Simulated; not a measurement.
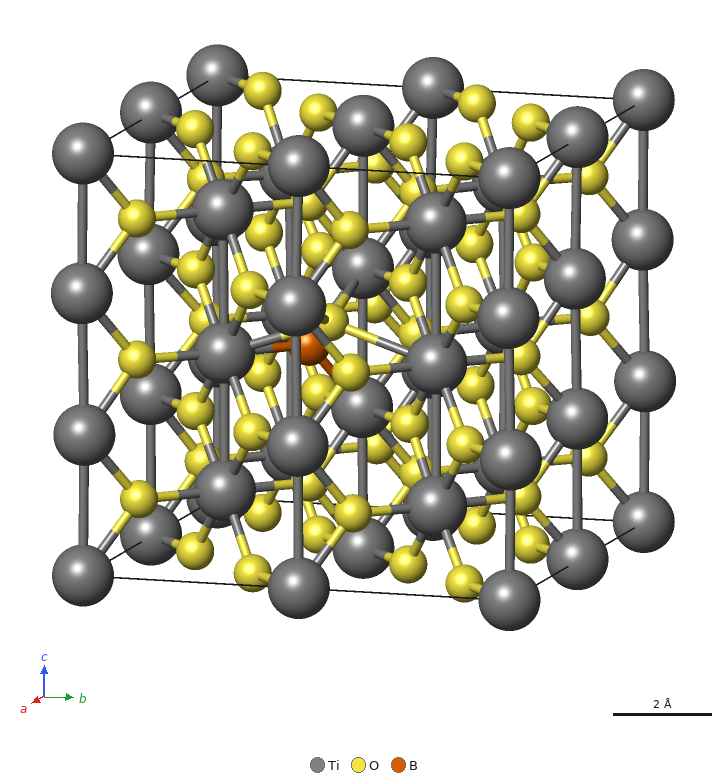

*The structure as given in the input (ball-and-stick view of the cell of the calculation, seen slightly off an axis). An atom can appear more than once, as a periodic image.*

# Geometry relaxation, with input and output: Ti24O48B (part 1 of 3)

- system: Ti24O48B (defect cell, 73 atoms in the cell)
- method: DFT, PBEsol, PAW, plane waves

### Input
```yaml
crystal:
  lattice:
    - [9.182828, 0.000000, 0.000000]
    - [0.000000, 9.182828, 0.000000]
    - [0.000000, 0.000000, 8.816612]
  atoms:
    - { symbol: Ti, position: [0.004720, 0.000837, 0.001678] }
    - { symbol: Ti, position: [0.001651, 0.003042, 0.334627] }
    - { symbol: Ti, position: [0.002751, 0.997473, 0.669946] }
    - { symbol: Ti, position: [0.998540, 0.504900, 0.000191] }
    - { symbol: Ti, position: [0.999133, 0.502341, 0.337249] }
    - { symbol: Ti, position: [0.000096, 0.497230, 0.669388], spin: 0.1 }
    - { symbol: Ti, position: [0.498997, 0.001093, 0.005075] }
    - { symbol: Ti, position: [0.495691, 0.999320, 0.337340] }
    - { symbol: Ti, position: [0.501721, 0.995697, 0.669904] }
    - { symbol: Ti, position: [0.499156, 0.499024, 0.002763] }
    - { symbol: Ti, position: [0.500163, 0.496264, 0.336397], spin: 0.1 }
    - { symbol: Ti, position: [0.499100, 0.498302, 0.665534], spin: 0.1 }
    - { symbol: Ti, position: [0.250807, 0.251063, 0.165929] }
    - { symbol: Ti, position: [0.248499, 0.252147, 0.496693] }
    - { symbol: Ti, position: [0.252933, 0.247687, 0.829987] }
    - { symbol: Ti, position: [0.250153, 0.749815, 0.167792] }
    - { symbol: Ti, position: [0.246513, 0.750839, 0.499407] }
    - { symbol: Ti, position: [0.253230, 0.749056, 0.836205] }
    - { symbol: Ti, position: [0.745910, 0.252172, 0.170413] }
    - { symbol: Ti, position: [0.748579, 0.251477, 0.496837], spin: 0.1 }
    - { symbol: Ti, position: [0.751065, 0.248459, 0.835900] }
    - { symbol: Ti, position: [0.754682, 0.750501, 0.163964] }
    - { symbol: Ti, position: [0.750150, 0.749182, 0.500071], spin: 0.1 }
    - { symbol: Ti, position: [0.751211, 0.748139, 0.834613] }
    - { symbol: O, position: [0.154713, 0.154159, 0.001775] }
    - { symbol: O, position: [0.152532, 0.152660, 0.332987] }
    - { symbol: O, position: [0.152739, 0.156743, 0.665508] }
    - { symbol: O, position: [0.154256, 0.656478, 0.000918] }
    - { symbol: O, position: [0.150438, 0.652150, 0.332338] }
    - { symbol: O, position: [0.152523, 0.649912, 0.666931] }
    - { symbol: O, position: [0.652810, 0.152971, 0.003216] }
    - { symbol: O, position: [0.653008, 0.154409, 0.335328] }
    - { symbol: O, position: [0.655410, 0.155809, 0.671525] }
    - { symbol: O, position: [0.654852, 0.653253, 0.001412] }
    - { symbol: O, position: [0.651764, 0.655786, 0.334162] }
    - { symbol: O, position: [0.652699, 0.652321, 0.668392], spin: 0.1 }
    - { symbol: O, position: [0.346133, 0.345562, 0.996708] }
    - { symbol: O, position: [0.347600, 0.348962, 0.333312] }
    - { symbol: O, position: [0.347445, 0.350150, 0.669632] }
    - { symbol: O, position: [0.348300, 0.844085, 0.002504] }
    - { symbol: O, position: [0.349621, 0.849268, 0.331784] }
    - { symbol: O, position: [0.350716, 0.851456, 0.672086] }
    - { symbol: O, position: [0.847795, 0.349339, 0.998379] }
    - { symbol: O, position: [0.848222, 0.348745, 0.333042] }
    - { symbol: O, position: [0.846156, 0.341634, 0.668881], spin: 0.1 }
    - { symbol: O, position: [0.850036, 0.846532, 0.003382] }
    - { symbol: O, position: [0.846771, 0.848323, 0.332023] }
    - { symbol: O, position: [0.850282, 0.846592, 0.664469] }
    - { symbol: O, position: [0.100521, 0.405066, 0.166623] }
    - { symbol: O, position: [0.102883, 0.400549, 0.500794] }
    - { symbol: O, position: [0.095132, 0.400858, 0.830179] }
    - { symbol: O, position: [0.100247, 0.901397, 0.166430] }
    - { symbol: O, position: [0.099793, 0.905823, 0.499668] }
    - { symbol: O, position: [0.098220, 0.902919, 0.832774] }
    - { symbol: O, position: [0.596363, 0.403560, 0.169868] }
    - { symbol: O, position: [0.598132, 0.403833, 0.835041] }
    - { symbol: O, position: [0.596280, 0.902196, 0.165978] }
    - { symbol: O, position: [0.593686, 0.899269, 0.497647] }
    - { symbol: O, position: [0.597343, 0.900439, 0.835317] }
    - { symbol: O, position: [0.403064, 0.094433, 0.166215] }
    - { symbol: O, position: [0.400124, 0.103257, 0.500178] }
    - { symbol: O, position: [0.400205, 0.098409, 0.835278] }
    - { symbol: O, position: [0.404147, 0.598056, 0.167497] }
    - { symbol: O, position: [0.402812, 0.595184, 0.497941] }
    - { symbol: O, position: [0.401351, 0.597189, 0.833298] }
    - { symbol: O, position: [0.901944, 0.100008, 0.169497] }
    - { symbol: O, position: [0.903500, 0.095780, 0.500222] }
    - { symbol: O, position: [0.902850, 0.095030, 0.834469] }
    - { symbol: O, position: [0.899509, 0.600619, 0.164643] }
    - { symbol: O, position: [0.907030, 0.598345, 0.499470], spin: 0.1 }
    - { symbol: O, position: [0.900642, 0.593396, 0.835657] }
    - { symbol: O, position: [0.749305, 0.499518, 0.583878], spin: 0.1 }
    - { symbol: B, position: [0.598736, 0.403294, 0.497512], spin: 0.1 }
  symmetry: { detect: false }
kpoints:
  mp_grid: { grid: [1, 1, 1], shift: [0.25, 0.25, 0.25] }
hamiltonian:
  xc: pbesol
magnetization:
  spin_polarized: true
scf:
  occupations: { method: fermi_dirac, width: 0.01 }
relax:
  f_tol: 0.03
  max_steps: 80
  escape_saddle: false
  adjacent_minimum: "off"
output:
  forces: true
  eigenvalues: true
  populations: true
```

Hardware: 1 × NVIDIA H100 80GB HBM3, 4 threads of AMD EPYC, 65 GiB of memory available, shared host.

Launched with:
```bash
dft run in.yaml --threads 4 --pin off --max-ram 61750MiB --runs-dir r --events-out ev --progress --plain --backend cuda --devices 0, --max-vram 37GiB
```

### Log
```
Pseudopotentials: kind: paw
Functional definition: PBEsol
  exchange = pbesol_x
  correlation = pbesol_c
Crystal: 73 atoms, lattice volume = 743.455 Å³
Basis set: ecut = 420 eV, 14577 PW (Γ), exchange–correlation on 128×128×120 points (8 copies of the dense FFT grid, shifted against one another)
Bands: 363, of which v1, the nominal top of the filled ones, is band 290 counted from 1 (289 counted from 0)
Symmetry: 1 space group operations
k-points: 1
Non-local potential: Ti, projectors of the file, l = 0: 3, l = 1: 2, l = 2: 3, l = 3: 1
Non-local potential: O, projectors of the file, l = 0: 2, l = 1: 2, l = 2: 1
Non-local potential: B, projectors of the file, l = 0: 2, l = 1: 2, l = 2: 1
PAW form: soft (Blöchl's): semilocal exchange-correlation on the pseudo side does not see the compensation charge
PAW frozen core: Ti, regenerated for the run's functional, and the local potential with it (the file was generated under x = pbe(κ = 0.804, μ = 0.2195149727645171), c = pbe(β = 0.06672455060314922))
PAW frozen core: O, regenerated for the run's functional, and the local potential with it (the file was generated under x = pbe(κ = 0.804, μ = 0.2195149727645171), c = pbe(β = 0.06672455060314922))
PAW frozen core: B, regenerated for the run's functional, and the local potential with it (the file was generated under x = pbe(κ = 0.804, μ = 0.2195149727645171), c = pbe(β = 0.06672455060314922))
PAW one-centre angular grid: Ti, 590 points (default); XC on 64 Gauss nodes
PAW one-centre angular grid: O, 110 points (default); XC on 64 Gauss nodes
PAW one-centre angular grid: B, 110 points (default); XC on 64 Gauss nodes
Initial density: superposition of atomic densities (chi_scale 0.1, normalization cell, long waves kept (reshape's long-wave potential 0.25 eV rms))
Starting moments: Σ|m| = 1 μB on 10 of 73 sites
Initial wavefunctions: pseudopotential atomic-orbital guess
Functional: x = pbesol(κ = 0.804, μ = 0.12345679012345678), c = pbesol(β = 0.046)
SCF iter   1: F=—  HF=-86530.720741 eV  |F-HF|=—  |Δ(HF+E_count)|=         —  Δρ=3.86e-2 (↑3.80e-2 ↓3.86e-2)  dr2=7.14e1  dr2_m=5.51e-2  M=0.997 μB ∫|m|=1.067 μB  β_m=0.30  ethr=3.10e-3  ⟨swp⟩=5.0  Hψ=2552  notcnv=0  defer=4
Mixer restart at iter 1: flushing history
preconditioner: auto → Resta (q_TF=auto, 2.617 Å⁻¹)  ε∞=8.6  [insulator: Δε(μ)=0.132 eV  Ē_g=9.727 eV  σ=0.010 eV  W_gap=1.00  n_scr=234 (ndim 8)  ℏωp=26.8 eV  f_vac=0.000  D(μ)=0.27/eV (n_scr^D=0)  ε∞_Penn≈8.6]
spin=Collinear: Resta preconditioning applied to the charge; magnetization (m = ρ↑ − ρ↓) channel mixes plain (no charge-response kernel on spin).
SCF iter   2: F=—  HF=-86529.878432 eV  |F-HF|=—  |Δ(HF+E_count)|=   8.42e-1  Δρ=2.36e-2 (↑2.35e-2 ↓2.36e-2)  dr2=2.59e1  dr2_m=4.38e-2  M=1.000 μB ∫|m|=1.071 μB  β_m=0.47  ethr=3.10e-3  ⟨swp⟩=3.0  Hψ=1238  notcnv=0  defer=134
SCF iter   3: F=—  HF=-86532.252511 eV  |F-HF|=—  |Δ(HF+E_count)|=    2.37e0  Δρ=1.13e-2 (↑1.13e-2 ↓1.10e-2)  dr2=4.14e0  dr2_m=2.16e-2  M=1.000 μB ∫|m|=1.092 μB  β_m=0.60  ethr=3.10e-3  ⟨swp⟩=3.0  Hψ=1128  notcnv=0  defer=134
SCF iter   4: F=—  HF=-86533.688014 eV  |F-HF|=—  |Δ(HF+E_count)|=    1.44e0  Δρ=7.43e-3 (↑7.32e-3 ↓7.43e-3)  dr2=1.67e0  dr2_m=1.42e-2  M=1.000 μB ∫|m|=1.112 μB  β_m=0.58  ethr=7.14e-4  ⟨swp⟩=2.5  Hψ=1240  notcnv=0  defer=132
SCF iter   5: F=—  HF=-86533.753224 eV  |F-HF|=—  |Δ(HF+E_count)|=   6.52e-2  Δρ=3.00e-3 (↑2.91e-3 ↓3.00e-3)  dr2=3.41e-1  dr2_m=4.78e-3  M=1.000 μB ∫|m|=1.119 μB  β_m=0.76  ethr=2.88e-4  ⟨swp⟩=2.0  Hψ=1032  notcnv=0  defer=132
SCF iter   6: F=—  HF=-86533.751330 eV  |F-HF|=—  |Δ(HF+E_count)|=   1.89e-3  Δρ=2.01e-3 (↑2.01e-3 ↓1.79e-3)  dr2=1.06e-1  dr2_m=5.21e-4  M=1.000 μB ∫|m|=1.127 μB  β_m=0.69  ethr=5.89e-5  ⟨swp⟩=2.5  Hψ=1254  notcnv=0  defer=135
SCF iter   7: F=—  HF=-86533.760514 eV  |F-HF|=—  |Δ(HF+E_count)|=         —  Δρ=1.22e-3 (↑1.22e-3 ↓6.76e-4)  dr2=2.50e-2  dr2_m=1.17e-3  M=1.000 μB ∫|m|=1.131 μB  β_m=0.69  ethr=1.83e-5  ⟨swp⟩=2.0  Hψ=1041  notcnv=0  defer=135
SCF iter   8: F=—  HF=-86533.775266 eV  |F-HF|=—  |Δ(HF+E_count)|=   1.48e-2  Δρ=5.79e-4 (↑5.79e-4 ↓3.77e-4)  dr2=4.21e-3  dr2_m=6.50e-4  M=1.000 μB ∫|m|=1.131 μB  β_m=0.78  ethr=4.33e-6  ⟨swp⟩=2.5  Hψ=1144  notcnv=0  defer=135
SCF iter   9: F=—  HF=-86533.777024 eV  |F-HF|=—  |Δ(HF+E_count)|=   1.76e-3  Δρ=4.23e-4 (↑4.23e-4 ↓2.68e-4)  dr2=1.97e-3  dr2_m=4.12e-4  M=1.000 μB ∫|m|=1.133 μB  β_m=0.86  ethr=7.27e-7  ⟨swp⟩=2.0  Hψ=1101  notcnv=0  defer=135
SCF iter  10: F=—  HF=-86533.777417 eV  |F-HF|=—  |Δ(HF+E_count)|=   3.93e-4  Δρ=2.42e-4 (↑1.81e-4 ↓2.42e-4)  dr2=8.80e-4  dr2_m=1.08e-4  M=1.000 μB ∫|m|=1.137 μB  β_m=0.83  ethr=3.40e-7  ⟨swp⟩=2.5  Hψ=1126  notcnv=0  defer=135
SCF iter  11: F=—  HF=-86533.777393 eV  |F-HF|=—  |Δ(HF+E_count)|=   2.41e-5  Δρ=1.43e-4 (↑9.86e-5 ↓1.43e-4)  dr2=2.38e-4  dr2_m=4.68e-5  M=1.000 μB ∫|m|=1.140 μB  β_m=0.85  ethr=1.52e-7  ⟨swp⟩=2.0  Hψ=1175  notcnv=0  defer=135
SCF iter  12: F=—  HF=-86533.777434 eV  |F-HF|=—  |Δ(HF+E_count)|=   4.11e-5  Δρ=8.48e-5 (↑8.48e-5 ↓6.20e-5)  dr2=7.37e-5  dr2_m=2.13e-5  M=1.000 μB ∫|m|=1.142 μB  β_m=0.88  ethr=4.12e-8  ⟨swp⟩=2.0  Hψ=1114  notcnv=0  defer=135
SCF iter  13: F=—  HF=-86533.777436 eV  |F-HF|=—  |Δ(HF+E_count)|=   2.36e-6  Δρ=5.26e-5 (↑5.26e-5 ↓3.98e-5)  dr2=2.84e-5  dr2_m=8.01e-6  M=1.000 μB ∫|m|=1.144 μB  β_m=0.88  ethr=1.27e-8  ⟨swp⟩=2.0  Hψ=1296  notcnv=0  defer=135
SCF iter  14: F=—  HF=-86533.777439 eV  |F-HF|=—  |Δ(HF+E_count)|=   2.88e-6  Δρ=2.93e-5 (↑2.45e-5 ↓2.93e-5)  dr2=1.84e-5  dr2_m=1.23e-6  M=1.000 μB ∫|m|=1.146 μB  β_m=0.77  ethr=4.91e-9  ⟨swp⟩=2.5  Hψ=1271  notcnv=0  defer=135
SCF iter  15: F=-86533.777433 eV  HF=-86533.777438 eV  |F-HF|=4.81e-6  |Δ(HF+E_count)|=   1.38e-6  Δρ=1.36e-5 (↑1.13e-5 ↓1.36e-5)  dr2=6.39e-6  dr2_m=7.46e-8  M=1.000 μB ∫|m|=1.146 μB  ethr=3.18e-9  ⟨swp⟩=8.5  Hψ=3247  notcnv=0
SCF 1 converged in 15 iterations: F = -86533.777433 eV  dr2 = 6.39e-6
  greatest PAW one-centre occupation: 0.999 electrons in one spin orbital (limit 2), on the Ti atom at site 21 (counted from 0), in its partial waves of l = 0
relax step   1: F+E_penalty+E_count = -86533.77743288 eV  Δ(F+E_penalty+E_count) = +0.000e0 eV  max|allowed force component| = 7.958e0 eV/Å  Δτ_max = 0.0000 Å  (15 SCF iters, dr2 threshold 2.25e-5 eV, accepted)
Initial density: handed on by an earlier stage of this run
Starting moments: Σ|m| = 1 μB on 10 of 73 sites; this step starts from the density that it was given
Initial wavefunctions: those handed on with the density
iter 1 solved again at ethr=3.43e-4 eV; its pass at ethr=3.10e-3 eV (dr2=1.98e0 eV) is discarded
SCF iter   1: F=—  HF=-86537.906123 eV  |F-HF|=—  |Δ(HF+E_count)|=         —  Δρ=7.03e-3 (↑6.94e-3 ↓7.03e-3)  dr2=1.99e0  dr2_m=2.26e-2  M=1.000 μB ∫|m|=1.121 μB  β_m=0.30  ethr=3.43e-4  ⟨swp⟩=1.0  Hψ=2470  notcnv=0  defer=67
preconditioner: auto → Resta (q_TF=auto, 2.617 Å⁻¹)  ε∞=8.9  [insulator: Δε(μ)=0.143 eV  Ē_g=9.533 eV  σ=0.010 eV  W_gap=1.00  n_scr=234 (ndim 8)  ℏωp=26.8 eV  f_vac=0.011  D(μ)=0.16/eV (n_scr^D=0)  ε∞_Penn≈8.9]
spin=Collinear: Resta preconditioning applied to the charge; magnetization (m = ρ↑ − ρ↓) channel mixes plain (no charge-response kernel on spin).
SCF iter   2: F=—  HF=-86538.021373 eV  |F-HF|=—  |Δ(HF+E_count)|=   1.15e-1  Δρ=4.79e-3 (↑4.75e-3 ↓4.79e-3)  dr2=9.30e-1  dr2_m=1.27e-2  M=1.000 μB ∫|m|=1.123 μB  β_m=0.58  ethr=3.43e-4  ⟨swp⟩=2.0  Hψ=1031  notcnv=0  defer=130
the starting moments were not kept: 1 of 10 ended reversed and 7 kept their direction, counting a site from 0.1 of the cell's largest site moment. The largest reversed, site 44 (counted from 0, in the order of the report's site_moments_mub), started with +0.1 μB and closes at -1.2e-2 μB in its sphere.
relax step   2: F+E_penalty+E_count = -86537.98884944 eV  Δ(F+E_penalty+E_count) = -4.211e0 eV  max|allowed force component| = 7.076e0 eV/Å  Δτ_max = 0.1957 Å  (9 SCF iters, dr2 threshold 1.00e-4 eV, accepted)
preconditioner: auto → Resta (q_TF=auto, 2.617 Å⁻¹)  ε∞=8.9  [insulator: Δε(μ)=0.113 eV  Ē_g=9.560 eV  σ=0.010 eV  W_gap=0.99  n_scr=234 (ndim 8)  ℏωp=26.8 eV  f_vac=0.011  D(μ)=0.73/eV (n_scr^D=0)  ε∞_Penn≈8.9]
spin=Collinear: Resta preconditioning applied to the charge; magnetization (m = ρ↑ − ρ↓) channel mixes plain (no charge-response kernel on spin).
relax step   3: F+E_penalty+E_count = -86540.71914321 eV  Δ(F+E_penalty+E_count) = -2.730e0 eV  max|allowed force component| = 2.798e0 eV/Å  Δτ_max = 0.1950 Å  (8 SCF iters, dr2 threshold 1.00e-4 eV, accepted)
preconditioner: auto → Resta (q_TF=auto, 2.617 Å⁻¹)  ε∞=8.8  [insulator: Δε(μ)=0.055 eV  Ē_g=9.590 eV  σ=0.010 eV  W_gap=0.88  n_scr=234 (ndim 8)  ℏωp=26.8 eV  f_vac=0.011  D(μ)=12.59/eV (n_scr^D=80)  ε∞_Penn≈8.8]
spin=Collinear: Resta preconditioning applied to the charge; magnetization (m = ρ↑ − ρ↓) channel mixes plain (no charge-response kernel on spin).
relax step   4: F+E_penalty+E_count = -86541.17296529 eV  Δ(F+E_penalty+E_count) = -4.538e-1 eV  max|allowed force component| = 8.645e0 eV/Å  Δτ_max = 0.1949 Å  (9 SCF iters, dr2 threshold 1.00e-4 eV, accepted)
preconditioner: auto → Kerker (q_TF=auto, 2.617 Å⁻¹)  [metal: Δε(μ)=0.021 eV  Ē_g=9.615 eV  σ=0.010 eV  W_gap=0.48  n_scr=234 (ndim 8)  ℏωp=26.8 eV  f_vac=0.011  D(μ)=42.50/eV (n_scr^D=420)]
spin=Collinear: Kerker preconditioning applied to the charge; magnetization (m = ρ↑ − ρ↓) channel mixes plain (no charge-response kernel on spin).
relax step   5: F+E_penalty+E_count = -86542.40053140 eV  Δ(F+E_penalty+E_count) = -1.228e0 eV  max|allowed force component| = 3.908e0 eV/Å  Δτ_max = 0.2000 Å  (11 SCF iters, dr2 threshold 1.00e-4 eV, accepted)
preconditioner: auto → Resta (q_TF=auto, 2.617 Å⁻¹)  ε∞=8.7  [insulator: Δε(μ)=0.063 eV  Ē_g=9.631 eV  σ=0.010 eV  W_gap=0.92  n_scr=234 (ndim 8)  ℏωp=26.8 eV  f_vac=0.011  D(μ)=9.84/eV (n_scr^D=48)  ε∞_Penn≈8.7]
spin=Collinear: Resta preconditioning applied to the charge; magnetization (m = ρ↑ − ρ↓) channel mixes plain (no charge-response kernel on spin).
relax step   6: F+E_penalty+E_count = -86542.81637015 eV  Δ(F+E_penalty+E_count) = -4.158e-1 eV  max|allowed force component| = 3.200e0 eV/Å  Δτ_max = 0.1952 Å  (8 SCF iters, dr2 threshold 1.00e-4 eV, accepted)
preconditioner: auto → Resta (q_TF=auto, 2.617 Å⁻¹)  ε∞=8.7  [insulator: Δε(μ)=0.075 eV  Ē_g=9.648 eV  σ=0.010 eV  W_gap=0.95  n_scr=234 (ndim 8)  ℏωp=26.8 eV  f_vac=0.012  D(μ)=5.02/eV (n_scr^D=18)  ε∞_Penn≈8.7]
spin=Collinear: Resta preconditioning applied to the charge; magnetization (m = ρ↑ − ρ↓) channel mixes plain (no charge-response kernel on spin).
relax step   7: F+E_penalty+E_count = -86543.10896602 eV  Δ(F+E_penalty+E_count) = -2.926e-1 eV  max|allowed force component| = 2.500e0 eV/Å  Δτ_max = 0.1920 Å  (10 SCF iters, dr2 threshold 1.00e-4 eV, accepted)
preconditioner: auto → Resta (q_TF=auto, 2.617 Å⁻¹)  ε∞=8.7  [insulator: Δε(μ)=0.061 eV  Ē_g=9.664 eV  σ=0.010 eV  W_gap=0.91  n_scr=234 (ndim 8)  ℏωp=26.8 eV  f_vac=0.012  D(μ)=9.01/eV (n_scr^D=32)  ε∞_Penn≈8.7]
spin=Collinear: Resta preconditioning applied to the charge; magnetization (m = ρ↑ − ρ↓) channel mixes plain (no charge-response kernel on spin).
relax step   8: F+E_penalty+E_count = -86543.43800605 eV  Δ(F+E_penalty+E_count) = -3.290e-1 eV  max|allowed force component| = 1.462e0 eV/Å  Δτ_max = 0.1975 Å  (11 SCF iters, dr2 threshold 1.00e-4 eV, accepted)
preconditioner: auto → Resta (q_TF=auto, 2.617 Å⁻¹)  ε∞=8.7  [insulator: Δε(μ)=0.052 eV  Ē_g=9.681 eV  σ=0.010 eV  W_gap=0.86  n_scr=234 (ndim 8)  ℏωp=26.8 eV  f_vac=0.012  D(μ)=13.18/eV (n_scr^D=80)  ε∞_Penn≈8.7]
spin=Collinear: Resta preconditioning applied to the charge; magnetization (m = ρ↑ − ρ↓) channel mixes plain (no charge-response kernel on spin).
relax step   9: F+E_penalty+E_count = -86543.78796192 eV  Δ(F+E_penalty+E_count) = -3.500e-1 eV  max|allowed force component| = 1.205e0 eV/Å  Δτ_max = 0.2000 Å  (10 SCF iters, dr2 threshold 1.00e-4 eV, accepted)
preconditioner: auto → Resta (q_TF=auto, 2.617 Å⁻¹)  ε∞=8.6  [insulator: Δε(μ)=0.043 eV  Ē_g=9.691 eV  σ=0.010 eV  W_gap=0.79  n_scr=234 (ndim 8)  ℏωp=26.8 eV  f_vac=0.013  D(μ)=18.79/eV (n_scr^D=122)  ε∞_Penn≈8.6]
spin=Collinear: Resta preconditioning applied to the charge; magnetization (m = ρ↑ − ρ↓) channel mixes plain (no charge-response kernel on spin).
relax step  10: F+E_penalty+E_count = -86544.31460304 eV  Δ(F+E_penalty+E_count) = -5.266e-1 eV  max|allowed force component| = 2.242e0 eV/Å  Δτ_max = 0.1984 Å  (11 SCF iters, dr2 threshold 1.00e-4 eV, accepted)
preconditioner: auto → Resta (q_TF=auto, 2.617 Å⁻¹)  ε∞=8.6  [insulator: Δε(μ)=0.035 eV  Ē_g=9.714 eV  σ=0.010 eV  W_gap=0.71  n_scr=234 (ndim 8)  ℏωp=26.8 eV  f_vac=0.013  D(μ)=25.17/eV (n_scr^D=186)  ε∞_Penn≈8.6]
spin=Collinear: Resta preconditioning applied to the charge; magnetization (m = ρ↑ − ρ↓) channel mixes plain (no charge-response kernel on spin).
```

Run time: the PBEsol relaxation behind this (73 atoms in its input) needed 1.8 min (wall time) on one NVIDIA H100 GPU, with 4 threads of AMD EPYC 7R13. The machine was shared, and the program was a development build.
